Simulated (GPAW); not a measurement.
## zigzag Fe chain, bond 2.597 A: from the magnetic state to anisotropy

One collinear state of zigzag Fe chain, bond 2.597 A is converged, and its anisotropy computed from it.

Program: GPAW 26.7.0. Level of theory: PBE; plane waves with GPAW's PAW setups, scalar-relativistic. Results are calculated unless marked as measured.

## Step 1: Starting point

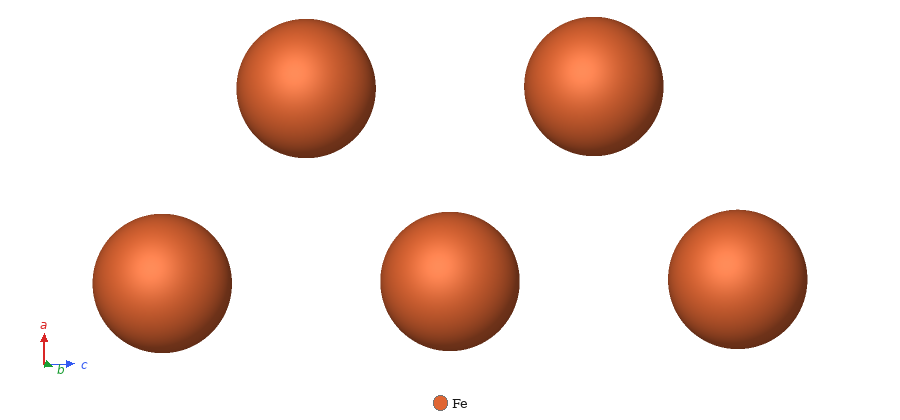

The cell as given, from the side, with the c axis across the page (iron orange). 1×1×2 cells are drawn. Some periodic images of atoms are drawn too.

The cell holds 2 atoms: 2 Fe. Cell: a = 12.000 Å, b = 12.000 Å, c = 3.116 Å, α = 90.0°, β = 90.0°, γ = 90.0°. model lattice. Vacuum lies along a and b. The structure's axis is c.

## Step 2: Self-consistent state

All later steps read the density of this run.

order1.py reads:

```python
import json
import numpy as np
from ase import Atoms
from ase.parallel import paropen, parprint
from gpaw import GPAW

atoms = Atoms(['Fe', 'Fe'],
    cell=[[12.0, 0.0, 0.0],
         [0.0, 12.0, 0.0],
         [0.0, 0.0, 3.1164]],
    scaled_positions=[[0.41343333, 0.5, 0.0],
         [0.58656667, 0.5, 0.5]],
    pbc=True,
    magmoms=[2.8, 2.8])
atoms.calc = GPAW(mode={'name': 'pw', 'ecut': 550},
    xc='PBE',
    kpts={'size': (1, 1, 10), 'gamma': True},
    occupations={'name': 'fermi-dirac', 'width': 0.05},
    convergence={'density': 1e-05, 'energy': 1e-05},
    maxiter=200,
    symmetry={'tolerance': 1e-4},
    txt='order1.txt')
e = atoms.get_potential_energy(force_consistent=True)
res = {'free_energy': e, 'energy_sigma0': atoms.get_potential_energy(), 'fermi_energy': atoms.calc.get_fermi_level()}
res['moments'] = atoms.get_magnetic_moments().tolist()
res['total'] = atoms.get_magnetic_moment()
parprint('site moments (muB):', np.round(res['moments'], 3))
parprint(f"total moment: {res['total']:.3f} muB")
parprint(f'free energy: {e:.6f} eV')
atoms.calc.write('order1.gpw')
with paropen('results.json', 'w') as f:
    json.dump(res, f)
```

Launch:

```sh
$ OMP_NUM_THREADS=1 python3 order1.py > order1.log
```

The program printed:

```text
site moments (muB): [3.088 3.088]
total moment: 6.803 muB
free energy: -12.442055 eV

--- order1.txt ---
Input parameters:
  mode=PW(ecut=550),
  convergence={'density': 1e-05, 'energy': 1e-05},
  kpts=MonkhorstPack(size=(1, 1, 10), gamma=True),
  maxiter=200,
  occupations=Occupations(name='fermi-dirac', width=0.05),
  symmetry=Symmetry(tolerance=0.0001),
  xc=XC(name='PBE')

Diagonalizing LCAO Hamiltonian
Converting LCAO to pw mode
        .----------------------------.
       /|                            |
      / |                            |
     /  |                            |
    /   .----------------------------.
   /   /                            /
  /   /               Fe           /
 *   /                            /
 |  /           Fe               /
 | /                            /
 |/                            /
 *----------------------------*

Atoms  # Å, Bohr magnetons
|   | symbol |        x |        y |        z |    initial magnetic moments |
|---|--------|----------|----------|----------|-----------------------------|
| 0 |     Fe | 4.961200 | 6.000000 | 0.000000 | ( 0.0000,  0.0000,  2.8000) |
| 1 |     Fe | 7.038800 | 6.000000 | 1.558200 | ( 0.0000,  0.0000,  2.8000) |

Unit cell  # Å
| periodic |         x |         y |        z |   lengths |    angles |
|----------|-----------|-----------|----------|-----------|-----------|
|      yes | 12.000000 |  0.000000 | 0.000000 | 12.000000 | 90.000000 |
|      yes |  0.000000 | 12.000000 | 0.000000 | 12.000000 | 90.000000 |
|      yes |  0.000000 |  0.000000 | 3.116400 |  3.116400 | 90.000000 |

Number of symmetries: 4

BZ-sampling:
  Number of BZ points: 10
  Number of IBZ points: 6

  Monkhorst-Pack size: [1, 1, 10]
  Monkhorst-Pack shift: [0.0, 0.0, 0.05]

Plane wave coefficients: 13236
Cutoff: 550.0 eV

Spin-components: 2 (collinear spins)
Bands:           17
Projectors:      12
Spin-degeneracy: 1
Datatype:        complex128

Parallelization:
  kpt:    1
  domain: 1
  band:   1

Density:
  Valence electrons: 16.0
  Components: 2
  Grid points: [70 70 18]
  Charge: 0.0  # |e|

Potential:
  Grid points: [70 70 18]

[... setups left out ...]
Reference energy: -69238.909200  # eV

eigensolver:
  PPCG
  Converge bands: occupied
  niter=2

density mixing:
  MSR1-Mixer
  Pratt-step length: 0.05
  Maximum mixing coefficient: 0.75
  Old densities: 10
  SVD Regularization: 0.005
  Good broyden scale: 1.0
  Trust region scale: 1.0
  Backstep threshold: 4.0
  History deletion threshold: 6.0
  Fourier metric: weight=20.0, sigma=0.015

occupation numbers:
  Fermi-Dirac:
    width: 0.0500  # eV

poisson solver:
  ecut: 4400.0  # eV

xc functional:
  name: PBE with 2 nearest neighbor stencil

convergence criteria:
- Maximum integral of absolute [dens]ity change: 1e-05 electrons / valence electron
- Maximum [total energy] change in last 3 cyles: 1e-05 eV / valence electron
- Maximum integral of absolute [eigenst]ate change: 4e-08 eV^2 / valence electron
maximum number of iterations: 200

SCF iterations
|iter     |      energy | eigst |  dens |  magmom |
|---------|-------------|-------|-------|---------|
|iter:   1|       0s |  -13.942913 | -0.04 |       |  +5.6099|
|iter:   2|       3s |  -13.241753 | -1.32 | -0.63 |  +5.6193|
|iter:   3|       5s |  -12.351542 | -0.22 | -0.68 |  +5.6995|
|iter:   4|       8s |  -12.273652 | -0.95 | -0.82 |  +6.0148|
|iter:   5|      10s |  -14.214503 | -1.02 | -1.00 |  +6.3266|
|iter:   6|      13s |  -12.389432 | -1.19 | -0.39 |  +6.3804|
|iter:   7|      15s |  -12.438486 | -1.89 | -1.09 |  +6.7970|
|iter:   8|      18s |  -12.416762 | -2.52 | -1.23 |  +6.6885|
|iter:   9|      20s |  -12.425149 | -3.06 | -1.71 |  +6.7776|
|iter:  10|      23s |  -12.428986 | -3.30 | -1.95 |  +6.8003|
|iter:  11|      25s |  -12.429606 | -4.00 | -2.49 |  +6.8091|
|iter:  12|      28s |  -12.429763 | -4.88 | -2.79 |  +6.8046|
|iter:  13|      30s |  -12.429803 | -5.57 | -3.22 |  +6.8039|
|iter:  14|      32s |  -12.429830c| -5.89 | -3.32 |  +6.8037|
|iter:  15|      35s |  -12.429830c| -6.53 | -3.66 |  +6.8033|
|iter:  16|      38s |  -12.429837c| -6.67 | -4.13 |  +6.8035|
|iter:  17|      40s |  -12.429834c| -7.75c| -4.57 |  +6.8035|
|iter:  18|      42s |  -12.429834c| -8.07c| -4.86 |  +6.8035|
|iter:  19|      43s |  -12.429833c| -8.33c| -5.12c|  +6.8035|

Converged in 19 steps
Energy contributions relative to reference atoms: (reference = -69238.909200)

Energy contributions:
  Kinetic:          20.311294
  Coulomb:         -16.796153
  Zero:             -0.082373
  External:          0.000000
  Xc:              -15.850380
  Entropy:          -0.024443
  Spinorbit:         0.000000
  ----------------------------
  Free energy:     -12.442055
  Extrapolated:    -12.429833

dipole moment: (-0.000119, -0.000118, -7.513904)  # |e|*Ang

Total magnetic moment: (0.000000, 0.000000, 6.803492)

Local magnetic moments
|        x |        y |        z |
|----------|----------|----------|
| 0.000000 | 0.000000 | 3.087768 |  # Fe   0
| 0.000000 | 0.000000 | 3.087770 |  # Fe   1

Fermi level: -2.798
Eigenvalues  # (at kpt = [0.000, 0.000, 0.000])
| band index |      eig [eV] | occ [0-1] |      eig [eV] | occ [0-1] |
|------------|---------------|-----------|---------------|-----------|
|          0 |        -7.153 |     1.000 |        -6.558 |     1.000 |
|          1 |        -6.451 |     1.000 |        -4.264 |     1.000 |
|          2 |        -5.938 |     1.000 |        -3.437 |     1.000 |
|          3 |        -5.880 |     1.000 |        -3.067 |     0.995 |
|          4 |        -5.655 |     1.000 |        -2.839 |     0.693 |
|          5 |        -5.603 |     1.000 |        -2.458 |     0.001 |
|          6 |        -5.340 |     1.000 |        -2.368 |     0.000 |
|          7 |        -5.323 |     1.000 |        -2.354 |     0.000 |
|          8 |        -5.242 |     1.000 |        -2.063 |     0.000 |
|          9 |        -5.055 |     1.000 |        -2.063 |     0.000 |
|         10 |        -4.453 |     1.000 |        -2.063 |     0.000 |
|         11 |        -3.989 |     1.000 |        -1.488 |     0.000 |
|         12 |        -2.032 |     0.000 |        -1.484 |     0.000 |
|         13 |        -1.212 |     0.000 |        -0.602 |     0.000 |
|         14 |         0.241 |     0.000 |         0.696 |     0.000 |
|         15 |         0.566 |     0.000 |         0.915 |     0.000 |
|         16 |         1.259 |     0.000 |         1.481 |     0.000 |

No gap
No difference between direct/indirect transitions
```

Elapsed: 49 s, on 1 MPI rank of Intel Xeon 6975P-C (Granite Rapids), shared host; peak memory 0.41 GiB.

Spin moment in the augmentation sphere by atom:

| atom | spin moment in the augmentation sphere (μB) |
| --- | --- |
| Fe1 | 3.09 |
| Fe2 | 3.09 |

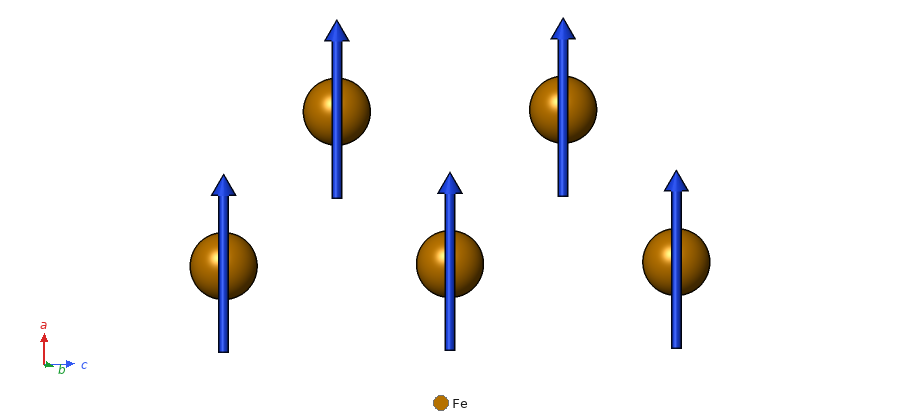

Spin moment in the augmentation sphere as arrows, the longest 3.09 μB. Up and down stand for the sign. Arrows give size and sign along the axis of quantisation, drawn up and down the page. 1×1×2 cells are drawn. Some periodic images of atoms are drawn too.

Read from the output:

```yaml
magnetization: 6.803 μB
final_state: ferromagnetic
```

After 19 cycles the largest moment stands at 3.09 μB.

## Step 3: More states at fixed density

The steps that follow sum over empty states, which the ground-state run does not converge; 18 states a spin are converged here at the frozen density and written with their wave functions.

It starts from the saved density of the lowest of the states tried.

nscf.py reads:

```python
from gpaw import GPAW

calc = GPAW('order1.gpw').fixed_density(
    kpts={'size': (1, 1, 16), 'gamma': True},
    nbands=22,
    convergence={'bands': 18, 'eigenstates': 1e-9},
    eigensolver='ppcg',
    parallel={'domain': 1},
    txt='nscf.txt')
calc.write('nscf.gpw', mode='all')
```

Launch:

```sh
$ OMP_NUM_THREADS=1 python3 nscf.py > nscf.log
```

The program printed:

```text
Input parameters:
  mode=PW(ecut=550),
  convergence={'bands': 18, 'eigenstates': 1e-09},
  eigensolver=PPCG(niter=2, min_niter=1, max_buffer_mem=209715200, blocksize=None, rr_modulo=5, include_cg=True, promote_inner_dtype=False, tolerances=None),
  gpts=array([70, 70, 18]),
  kpts=MonkhorstPack(size=(1, 1, 16), gamma=True),
  maxiter=200,
  nbands=22,
  occupations=Occupations(name='fermi-dirac', width=0.05),
  parallel={'domain': 1},
  symmetry=Symmetry(tolerance=0.0001),
  xc=XC(name='PBE')
```

The job ended after 61 s (1 MPI rank; peak memory 0.47 GiB).

## Step 4: Easy axis by the force theorem

Spin–orbit coupling is added in the basis of the saved states for each direction of the moments. The change in the band energy is the anisotropy energy, with no new self-consistent run.

anisotropy.py reads:

```python
import json
import numpy as np
from ase.parallel import paropen, parprint
from gpaw import GPAW
from gpaw.spinorbit import soc_eigenstates

calc = GPAW('nscf.gpw')
angles = [[0.0, 0.0], [90.0, 0.0], [90.0, 90.0], [45.0, 0.0]]  # theta, phi in degrees
res = {'rows': []}
for scale in [1.0, 0.5, 2.0]:
    e0 = None
    for theta, phi in angles:
        soc = soc_eigenstates(calc, n2=18, scale=scale, theta=theta, phi=phi)
        e = soc.calculate_band_energy()
        e0 = e if e0 is None else e0
        orbital = soc.get_orbital_magnetic_moments()
        res['rows'].append([scale, theta, phi, 1000 * (e - e0), orbital.tolist()])
        parprint(f'scale {scale} theta {theta:6.1f} phi {phi:6.1f}  dE = {1000 * (e - e0):9.4f} meV  |L| =', np.round(np.linalg.norm(orbital, axis=1), 4))
with paropen('results.json', 'w') as f:
    json.dump(res, f)
```

Launch:

```sh
$ OMP_NUM_THREADS=1 python3 anisotropy.py > anisotropy.log
```

The program printed:

```text
scale 1.0 theta    0.0 phi    0.0  dE =    0.0000 meV  |L| = [0.1234 0.1234]
scale 1.0 theta   90.0 phi    0.0  dE =    0.5015 meV  |L| = [0.1143 0.1143]
scale 1.0 theta   90.0 phi   90.0  dE =   -0.7122 meV  |L| = [0.1312 0.1312]
scale 1.0 theta   45.0 phi    0.0  dE =    0.2556 meV  |L| = [0.1187 0.1187]
scale 0.5 theta    0.0 phi    0.0  dE =    0.0000 meV  |L| = [0.0619 0.0619]
scale 0.5 theta   90.0 phi    0.0  dE =    0.1277 meV  |L| = [0.0573 0.0573]
scale 0.5 theta   90.0 phi   90.0  dE =   -0.1819 meV  |L| = [0.0658 0.0658]
scale 0.5 theta   45.0 phi    0.0  dE =    0.0642 meV  |L| = [0.0596 0.0596]
scale 2.0 theta    0.0 phi    0.0  dE =    0.0000 meV  |L| = [0.2443 0.2443]
scale 2.0 theta   90.0 phi    0.0  dE =    1.9024 meV  |L| = [0.2271 0.2271]
scale 2.0 theta   90.0 phi   90.0  dE =   -2.7189 meV  |L| = [0.2598 0.2598]
scale 2.0 theta   45.0 phi    0.0  dE =    1.0194 meV  |L| = [0.2341 0.2341]
```

The job ended after 2.5 s (1 MPI rank; peak memory 0.23 GiB).

Directions, in the order of the table: z (the chain axis); x; y; 0.50 of the way from z (the chain axis) to x.

Theta from the Cartesian z axis, phi from x; spin up lies along the direction. Anisotropy, by row:

| spin-orbit scale | theta (degrees) | phi (degrees) | band energy less the first direction's (meV a cell) | orbital moment of atom 1 along the direction (μB) | sum of orbital moments along the direction (μB a cell) |
| --- | --- | --- | --- | --- | --- |
| 1 | 0 | 0 | 0 | 0.1234 | 0.2467 |
| 1 | 90 | 0 | 0.5015 | 0.1143 | 0.2285 |
| 1 | 90 | 90 | -0.7122 | 0.1312 | 0.2624 |
| 1 | 45 | 0 | 0.2556 | 0.1186 | 0.2372 |
| 0.5 | 0 | 0 | 0 | 0.06192 | 0.1238 |
| 0.5 | 90 | 0 | 0.1277 | 0.05728 | 0.1146 |
| 0.5 | 90 | 90 | -0.1819 | 0.06583 | 0.1317 |
| 0.5 | 45 | 0 | 0.06419 | 0.05957 | 0.1191 |
| 2 | 0 | 0 | 0 | 0.2443 | 0.4885 |
| 2 | 90 | 0 | 1.902 | 0.2271 | 0.4541 |
| 2 | 90 | 90 | -2.719 | 0.2598 | 0.5195 |
| 2 | 45 | 0 | 1.019 | 0.234 | 0.4679 |

## Step 5: Summary of results

* state: ferromagnetic
* largest site moment: 3.09 μB
* spread of the directions' energies: 1.21 meV a cell
* easiest direction tried: y

What this shows: About the ferromagnetic state the directions differ by 1.21 meV a cell, with y easiest. The anisotropy comes from the force theorem at a frozen potential; it needs a check on a finer mesh, and shape anisotropy is not in it. Doubling the coupling multiplies the difference between the first two directions by 3.8; second-order perturbation theory gives 4.

[Logs and program files are shortened in this print: banners, set-up blocks, solver, clock and traceback lines can be left out without a mark of their own.]

[Logs are printed without paths, hosts, clocks, repeated set-up lines and the standing remarks that a program may print on its own settings, such as how far it seeks lower states.]

[Hosts, paths, dates, database ids (printed as entryN), source tags and the programs' standing remarks are cut or masked in the printed files.]

[Where a cell is said to come from a database of computed structures, the database is the Materials Project.]
